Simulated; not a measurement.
# Where K sits on Pd(111)

K atoms on one face of a Pd(111) slab of four planes, one for every four atoms of the outermost plane. The atoms were relaxed with LDA. Deeper planes are drawn paler.

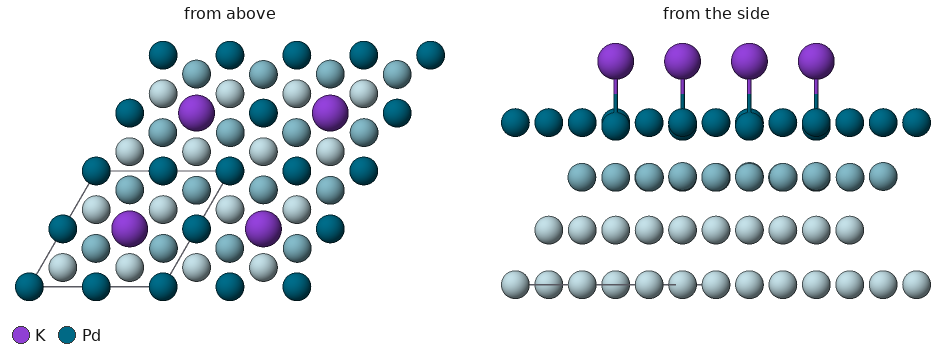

Each K sits on top of one atom, 2.56 Å above the outermost plane of Pd, with K–Pd distances of 2.67 Å. Whether another site would be lower in energy isn't told by this run.

Cost of the run (relaxation of atoms and DOS, LDA, KPd16, 17 atoms, k-mesh 6×6×1, cutoff 420 eV): 4.5 min of wall time on 4 threads of Arm Neoverse V1, shared host.
